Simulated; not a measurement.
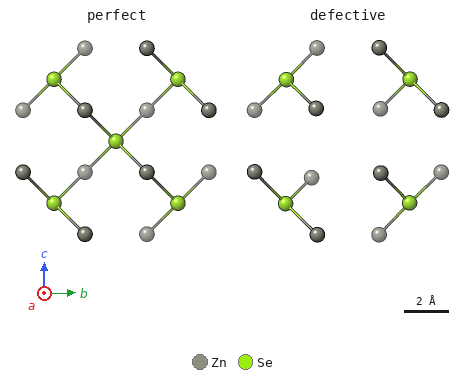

Left: perfect ZnSe. Right: the same region with one point defect, after relaxing the atoms in a supercell of 64 sites. A ball-and-stick model of the atoms within 5.4 Å of one point, in a slice 3.4 Å thick across the line of sight, seen along the a axis.

Computed with an electronic-structure code, DFT, PBEsol, PAW, plane waves. Settings: plane-wave cutoff 420 eV; k-point mesh 1 × 1 × 1; mesh shifted by (0.25, 0.25, 0.25); collinear spin. Fermi-Dirac smearing of 0.01 eV. A uniform background neutralises the charged cell. The axes drawn are those of the host's conventional cell.

Q: Which defect is it?

A: A selenium atom is taken out (a vacancy).

The charge state of the cell is +1.

Q: How does the lattice respond?

A: Around the empty Se site the host had 4 Zn at 2.44 Å; after relaxation the nearest atoms are 4 Zn at 2.53 to 2.87 Å. Of the host's atoms, a zinc atom moves furthest from its site, by 0.43 Å. The cell's net moment is 1.00 μB.

Limits of the set-up: the cell is charged, on a uniform background, and energies carry no finite-size correction.

Run time: the PBEsol relaxation behind this (63 atoms in its input) needed 7.3 s on one NVIDIA GB200 GPU, with 8 threads of Arm Neoverse V2. The machine was shared, so the time is rough. The program was a development build.
